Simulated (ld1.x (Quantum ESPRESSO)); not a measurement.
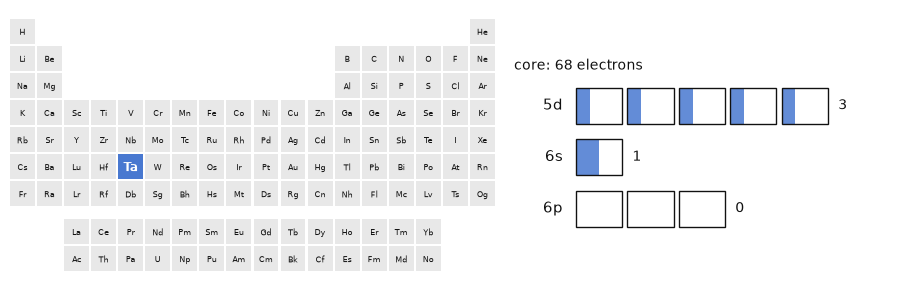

**Figure 1.** Left, the place of tantalum in the periodic table; right, the valence shells of the reference configuration: a box for each of the 2l + 1 orbitals, shaded by the share of the shell that is filled, with the electron count at the right.

# Run report: Ta, pseudopotential generation

- system: tantalum (Ta, Z = 73), core [Xe] 4f14, reference valence 5d3 6s1 6p0 (an ion of charge +1), valence charge 5.
- method: PAW potential, PBE, scalar-relativistic, made with ld1.x (Quantum ESPRESSO) 7.5

Log:
```
     Program LD1 v.7.5
     --------------------------- All-electron run ----------------------------

     Ta
     scalar relativistic calculation

     atomic number is 73.00
     dft =PBE   lsd =0 sic =0 latt =0  beta=0.20 tr2=1.0E-14
     Exchange-correlation= PBE
                           (   1   4   3   4   0   0   0)
     mesh =1273 r(mesh) = 100.43799 a.u. xmin = -7.00 dx = 0.01250
     1 Ry =  13.60569312 eV, c = 137.03599908

     n l     nl                  e(Ry)          e(Ha)          e(eV)
     1 0     1S 1( 2.00)     -4952.2937     -2476.1468    -67379.3878
     2 0     2S 1( 2.00)      -851.2847      -425.6424    -11582.3185
     2 1     2P 1( 6.00)      -746.0064      -373.0032    -10149.9341
     3 0     3S 1( 2.00)      -195.4238       -97.7119     -2658.8758
     3 1     3P 1( 6.00)      -164.1162       -82.0581     -2232.9141
     4 0     4S 1( 2.00)       -40.2658       -20.1329      -547.8445
     4 1     4P 1( 6.00)       -29.9979       -14.9989      -408.1416
     3 2     3D 1(10.00)      -127.6105       -63.8052     -1736.2291
     5 0     5S 1( 2.00)        -5.8950        -2.9475       -80.2054
     5 1     5P 1( 6.00)        -3.4266        -1.7133       -46.6216
     4 2     4D 1(10.00)       -16.8605        -8.4303      -229.3988
     4 3     4F 1(14.00)        -2.3451        -1.1725       -31.9067
     5 2     5D 1( 3.00)        -0.7707        -0.3854       -10.4860
     6 0     6S 1( 1.00)        -0.8540        -0.4270       -11.6196
     6 1     6P 1( 0.00)        -0.4860        -0.2430        -6.6128

     final scf error:  6.5E-15 reached in  23 iterations

     Etot =  -31208.505287 Ry,  -15604.252643 Ha, -424613.345757 eV

     Ekin =   34295.619476 Ry,   17147.809738 Ha,  466615.674054 eV
     Encl =  -77044.637138 Ry,  -38522.318569 Ha,-1048245.689675 eV
     Eh   =   12170.344762 Ry,    6085.172381 Ha,  165585.976030 eV
     Exc  =    -629.832386 Ry,    -314.916193 Ha,   -8569.306166 eV

     normalization and overlap integrals

     s(1S/1S) =  1.000000  <r> =   0.0187  <r2> =    0.0005  r(max) =   0.0116
     s(2S/2S) =  1.000000  <r> =   0.0789  <r2> =    0.0074  r(max) =   0.0670
     s(2P/2P) =  1.000000  <r> =   0.0706  <r2> =    0.0061  r(max) =   0.0549
     s(3S/3S) =  1.000000  <r> =   0.2048  <r2> =    0.0479  r(max) =   0.1891
     s(3P/3P) =  1.000000  <r> =   0.2049  <r2> =    0.0487  r(max) =   0.1868
     s(4S/4S) =  1.000000  <r> =   0.4587  <r2> =    0.2376  r(max) =   0.4315
     s(4P/4P) =  1.000000  <r> =   0.4877  <r2> =    0.2706  r(max) =   0.4480
     s(3D/3D) =  1.000000  <r> =   0.1856  <r2> =    0.0404  r(max) =   0.1529
     s(5S/5S) =  1.000000  <r> =   1.1004  <r2> =    1.3617  r(max) =   0.9847
     s(5P/5P) =  1.000000  <r> =   1.2936  <r2> =    1.9006  r(max) =   1.1298
     s(4D/4D) =  1.000000  <r> =   0.5231  <r2> =    0.3173  r(max) =   0.4593
     s(4F/4F) =  1.000000  <r> =   0.6394  <r2> =    0.5209  r(max) =   0.4424
     s(5D/5D) =  1.000000  <r> =   2.1036  <r2> =    5.3109  r(max) =   1.5637
     s(6S/6S) =  1.000000  <r> =   3.0719  <r2> =   10.6446  r(max) =   2.6766
     s(6P/6P) =  1.000000  <r> =   4.0570  <r2> =   18.6351  r(max) =   3.4800

     ------------------------ End of All-electron run ------------------------

     --------------------- Generating PAW atomic setup --------------------

      Generating local potential from pseudized AE potential:
      Matching radius rcloc =   4.1400

      Local pseudo, rcloc= 4.094 Estimated cut-off energy=     3.74 Ry

      Computing core charge for nlcc:

       r > 1.56 : true rho core
      Core charge pseudized with two Bessel functions
      Integrated core pseudo-charge :  16.25
      Wfc-us  6S rcutus= 3.704  Estimated cut-off energy=     3.66 Ry
      Wfc-us  6S rcutus= 3.704  Estimated cut-off energy=     7.41 Ry
      Wfc-us  6P rcutus= 4.639  Estimated cut-off energy=     3.70 Ry
      Wfc-us  6P rcutus= 4.639  Estimated cut-off energy=     6.32 Ry
      Wfc-us  5D rcutus= 4.198  Estimated cut-off energy=     6.93 Ry
      Wfc-us  5D rcutus= 4.198  Estimated cut-off energy=     9.81 Ry

     Required augmentation: PSQ   radius:    4.600000
      Problem with multipole  2  0:  5  2 l3=  2     -0.0000360
      Problem with multipole  4  1:  5  2 l3=  3      0.0000221
      Problem with multipole  5  2:  5  2 l3=  4      0.0000101

     Q pseudized with Bessel functions
     Expected ecutrho=      39.4187 due to l1=  2   l2=  2

     Estimated PAW energy = -634.822414 Ryd

     The PAW screened D coefficients
    -3.12186    -2.51323     0.00000     0.00000     0.00000     0.00000
    -2.51323    -1.99561     0.00000     0.00000     0.00000     0.00000
     0.00000     0.00000    -0.55560    -0.61252     0.00000     0.00000
     0.00000     0.00000    -0.61252    -0.68933     0.00000     0.00000
     0.00000     0.00000     0.00000     0.00000    -1.13887     0.40408
     0.00000     0.00000     0.00000     0.00000     0.40408    -0.07289

     The PAW descreened D coefficients (US)
    -1.01677    -0.61072     0.00000     0.00000     0.00000     0.00000
    -0.61072    -0.71053     0.00000     0.00000     0.00000     0.00000
     0.00000     0.00000    -0.28606    -0.28844     0.00000     0.00000
     0.00000     0.00000    -0.28844    -0.27360     0.00000     0.00000
     0.00000     0.00000     0.00000     0.00000    -3.38407    -0.83179
     0.00000     0.00000     0.00000     0.00000    -0.83179    -0.61064

     ------------------- End of pseudopotential generation -------------------

     --------------------------- All-electron run ----------------------------

     Ta
     scalar relativistic calculation

     atomic number is 73.00
     dft = SLA  PW   PBX  PBC   lsd =0 sic =0 latt =0  beta=0.20 tr2=1.0E-14
     Exchange-correlation=  SLA  PW   PBX  PBC
                           (   1   4   3   4   0   0   0)
     mesh =1273 r(mesh) = 100.43799 a.u. xmin = -7.00 dx = 0.01250
     1 Ry =  13.60569312 eV, c = 137.03599908

     n l     nl                  e(Ry)          e(Ha)          e(eV)
     1 0     1S 1( 2.00)     -4952.2937     -2476.1468    -67379.3878
     2 0     2S 1( 2.00)      -851.2847      -425.6424    -11582.3185
     2 1     2P 1( 6.00)      -746.0064      -373.0032    -10149.9341
     3 0     3S 1( 2.00)      -195.4238       -97.7119     -2658.8758
     3 1     3P 1( 6.00)      -164.1162       -82.0581     -2232.9141
     4 0     4S 1( 2.00)       -40.2658       -20.1329      -547.8445
     4 1     4P 1( 6.00)       -29.9979       -14.9989      -408.1416
     3 2     3D 1(10.00)      -127.6105       -63.8052     -1736.2291
     5 0     5S 1( 2.00)        -5.8950        -2.9475       -80.2054
     5 1     5P 1( 6.00)        -3.4266        -1.7133       -46.6216
     4 2     4D 1(10.00)       -16.8605        -8.4303      -229.3988
     4 3     4F 1(14.00)        -2.3451        -1.1725       -31.9067
     5 2     5D 1( 3.00)        -0.7707        -0.3854       -10.4860
     6 0     6S 1( 1.00)        -0.8540        -0.4270       -11.6196
     6 1     6P 1( 0.00)        -0.4860        -0.2430        -6.6128

     final scf error:  6.5E-15 reached in  23 iterations

     Etot =  -31208.505287 Ry,  -15604.252643 Ha, -424613.345757 eV

     Ekin =   34295.619476 Ry,   17147.809738 Ha,  466615.674054 eV
     Encl =  -77044.637138 Ry,  -38522.318569 Ha,-1048245.689675 eV
     Eh   =   12170.344762 Ry,    6085.172381 Ha,  165585.976030 eV
     Exc  =    -629.832386 Ry,    -314.916193 Ha,   -8569.306166 eV

     normalization and overlap integrals

     s(1S/1S) =  1.000000  <r> =   0.0187  <r2> =    0.0005  r(max) =   0.0116
     s(2S/2S) =  1.000000  <r> =   0.0789  <r2> =    0.0074  r(max) =   0.0670
     s(2P/2P) =  1.000000  <r> =   0.0706  <r2> =    0.0061  r(max) =   0.0549
     s(3S/3S) =  1.000000  <r> =   0.2048  <r2> =    0.0479  r(max) =   0.1891
     s(3P/3P) =  1.000000  <r> =   0.2049  <r2> =    0.0487  r(max) =   0.1868
     s(4S/4S) =  1.000000  <r> =   0.4587  <r2> =    0.2376  r(max) =   0.4315
     s(4P/4P) =  1.000000  <r> =   0.4877  <r2> =    0.2706  r(max) =   0.4480
     s(3D/3D) =  1.000000  <r> =   0.1856  <r2> =    0.0404  r(max) =   0.1529
     s(5S/5S) =  1.000000  <r> =   1.1004  <r2> =    1.3617  r(max) =   0.9847
     s(5P/5P) =  1.000000  <r> =   1.2936  <r2> =    1.9006  r(max) =   1.1298
     s(4D/4D) =  1.000000  <r> =   0.5231  <r2> =    0.3173  r(max) =   0.4593
     s(4F/4F) =  1.000000  <r> =   0.6394  <r2> =    0.5209  r(max) =   0.4424
     s(5D/5D) =  1.000000  <r> =   2.1036  <r2> =    5.3109  r(max) =   1.5637
     s(6S/6S) =  1.000000  <r> =   3.0719  <r2> =   10.6446  r(max) =   2.6766
     s(6P/6P) =  1.000000  <r> =   4.0570  <r2> =   18.6351  r(max) =   3.4800

     ------------------------ End of All-electron run ------------------------

     Computing logarithmic derivative in   4.96945
     Computing logarithmic derivative in   4.96945
     Computing the partial wave expansion
     R is outside the sphere for l=    0 j= 0.00
     R is outside the sphere for l=    0 j= 0.00
     R is outside the sphere for l=    1 j= 0.00
     R is outside the sphere for l=    1 j= 0.00
     R is outside the sphere for l=    2 j= 0.00
     R is outside the sphere for l=    2 j= 0.00

     ---------------------- Testing the pseudopotential ----------------------

     Ta
     scalar relativistic calculation

     atomic number is 73.00   valence charge is  5.00
     dft = SLA  PW   PBX  PBC   lsd =0 sic =0 latt =0  beta=0.20 tr2=1.0E-14
     mesh =1273 r(mesh) = 100.43799 xmin = -7.00 dx = 0.01250

     n l     nl             e AE (Ry)        e PS (Ry)    De AE-PS (Ry)
     3 2     5D   1( 3.00)       -0.77071       -0.77071        0.00000
     1 0     6S   1( 1.00)       -0.85403       -0.85403        0.00000
     2 1     6P   1( 0.00)       -0.48603       -0.48603        0.00000

     eps = 8.0E-15  iter =  1

     Etot =  -31208.505287 Ry,  -15604.252643 Ha, -424613.345757 eV
     Etotps =  -634.822414 Ry,    -317.411207 Ha,   -8637.198954 eV

     Ekin =      29.339699 Ry,      14.669849 Ha,     399.186938 eV
     Encl =     -40.534175 Ry,     -20.267087 Ha,    -551.495545 eV
     Ehrt =       6.204448 Ry,       3.102224 Ha,      84.415817 eV
     Ecxc =    -629.832386 Ry,    -314.916193 Ha,   -8569.306164 eV
     (Ecc =     -27.521416 Ry,     -13.760708 Ha,    -374.447934 eV)

     ---------------------- End of pseudopotential test ----------------------
```

Output of the test run (extracts):
```
     ---------------------- Testing the pseudopotential ----------------------

     Ta
     scalar relativistic calculation

     atomic number is 73.00   valence charge is  5.00
     dft =SLA  PW   PBX  PBC   lsd =0 sic =0 latt =0  beta=0.20 tr2=1.0E-14
     mesh =1273 r(mesh) = 100.43799 xmin = -7.00 dx = 0.01250

     n l     nl             e AE (Ry)        e PS (Ry)    De AE-PS (Ry)
     3 2     5D   1( 3.00)       -0.77071       -0.77071        0.00000
     1 0     6S   1( 1.00)       -0.85403       -0.85403        0.00000
     2 1     6P   1( 0.00)       -0.48603       -0.48603        0.00000

     eps = 8.0E-15  iter =  1

     Etot =  -31208.505287 Ry,  -15604.252643 Ha, -424613.345757 eV
     Etotps =  -634.822414 Ry,    -317.411207 Ha,   -8637.198954 eV

     Ekin =      29.339699 Ry,      14.669849 Ha,     399.186938 eV
     Encl =     -40.534175 Ry,     -20.267087 Ha,    -551.495545 eV
     Ehrt =       6.204448 Ry,       3.102224 Ha,      84.415817 eV
     Ecxc =    -629.832386 Ry,    -314.916193 Ha,   -8569.306164 eV
     (Ecc =     -27.521416 Ry,     -13.760708 Ha,    -374.447934 eV)

     ---------------------- End of pseudopotential test ----------------------
```

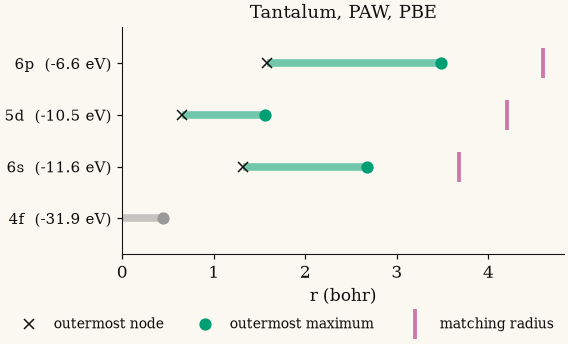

**Figure 2.** Outer shells of the all-electron reference atom: each bar runs from the outermost node (or the nucleus) to the outermost maximum of u(r); the tick is the radius chosen for the pseudo-wave. Shells without a tick have no pseudo-wave of their own. Levels, nodes and maxima are from ld1.x, scalar-relativistic.

- Radii against the shells: 6s: 3.68 bohr, outside the maximum; 5d: 4.20 bohr, outside the maximum; 6p: 4.60 bohr, outside the maximum. The s and p channels couldn't be tested for ghost states or cutoffs, since the overlap operator isn't positive definite there.

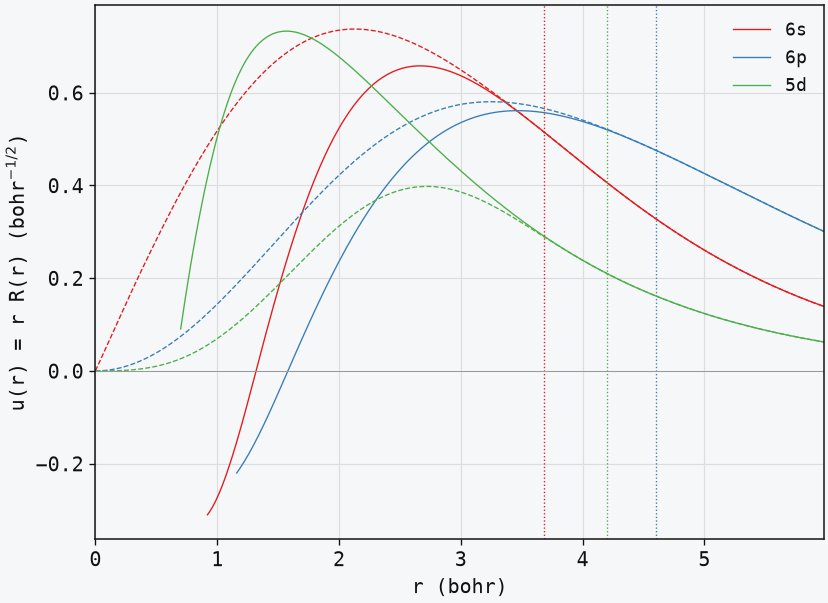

**Figure 3.** Pseudo-waves (dashed) against the all-electron radial functions (solid). Dotted lines mark the matching radii. The innermost oscillations of some all-electron curves aren't drawn. Pseudo-waves: 6s has no node; 6p has no node; 5d has no node.

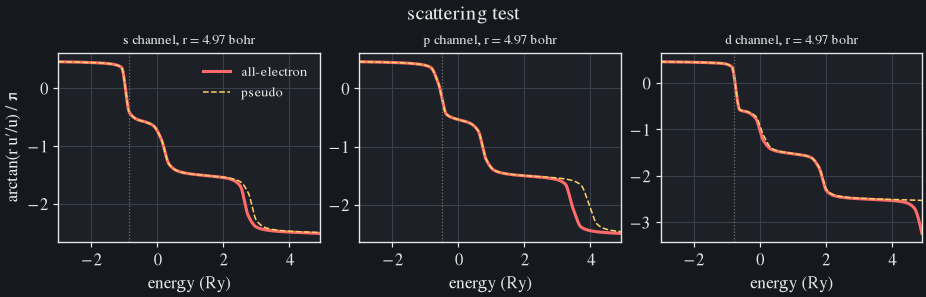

**Figure 4.** Unwrapped phase arctan(r u′/u) in units of π against energy, all-electron (solid) and pseudo (dashed); the pseudo phase is matched to the all-electron one at the reference energy. Here u = r R(r). A near-vertical step is a level narrower than the spacing of the points behind the curves. The dotted line marks the reference energy of the channel.

- Range over which the phases agree within 0.05 rad: s: up to about 2.3 Ry; p: up to about 2.8 Ry; d: up to about -0.3 Ry.
- First channel to depart above its reference energy: the d channel: its phase error passes 0.05 rad 0.5 Ry above its reference energy, against 3.1 Ry for s. The potential isn't sound: its overlap operator has a negative eigenvalue, -2.4.

The input:
```
 &input
   title='Ta', zed=73., rel=1, dft='PBE', iswitch=3,
   config='[Xe] 4f14 5d3 6s1 6p0',
   nld=3, rlderiv=5.00, eminld=-3.0, emaxld=5.0, deld=0.02
 /
 &inputp
   pseudotype=3, lpaw=.true., tm=.true., lloc=-1, rcloc=4.14,
   nlcc=.true., new_core_ps=.true., rcore=1.55,
   which_augfun='PSQ', rmatch_augfun_nc=.true.,
   file_pseudopw='Ta.UPF', file_wfcaegen='ae.wfc', file_wfcncgen='nc.wfc', file_beta='beta', file_chi='chi', file_wfcusgen='us.wfc'
 /
6
6S  1  0   1.00   0.00  3.34  3.68  0.0
6S  1  0   0.00   0.30  3.34  3.68  0.0
6P  2  1   0.00   0.00  3.54  4.60  0.0
6P  2  1   0.00   0.05  3.54  4.60  0.0
5D  3  2   3.00   0.00  3.20  4.20  0.0
5D  3  2   0.00   1.55  3.20  4.20  0.0
 &test
   configts(1)='5d3 6s1 6p0'
 /
```

Input of the test run:
```
 &input
   title='Ta', zed=73., rel=1, dft='PBE', iswitch=2,
   config='[Xe] 4f14 5d3 6s1 6p0'
 /
 &test
   file_pseudo='Ta.UPF', nconf=8,
   configts(1)='5d3 6s1 6p0',
   configts(2)='5d3 6s2 6p0',
   configts(3)='5d3 6s0 6p0',
   configts(4)='5d2 6s0 6p0',
   configts(5)='5d3 6s0 6p1',
   configts(6)='5d4 6s0 6p0',
   configts(7)='5d4 6s1 6p0',
   configts(8)='5d1 6s0 6p0'
 /
```

Run as:
```bash
ld1.x < Ta.in > Ta.out
```

Results in brief:

- outcome: generated, but the overlap operator is not positive, so unusable
- configuration tests: test run stopped at test 1 of 7 (negative rho)
- lowest eigenvalue of the overlap operator S in a Bessel basis (separate test): -2.4 (s channel); it is negative, so in a basis up to 400 Ry S is not positive definite
- density cutoff estimated by the generator: 39 Ry
- range over which the phases arctan(r u′/u) at the test radius agree within 0.05 rad (a looser test near the poles than one of phase shifts): s: up to about 2.3 Ry; p: up to about 2.8 Ry; d: up to about -0.3 Ry
- hardware: 1 CPU thread, shared host
- wall time: 1.1 s

Notes:

The s and p channels couldn't be tested for ghost states or cutoffs, since the overlap operator isn't positive definite there.
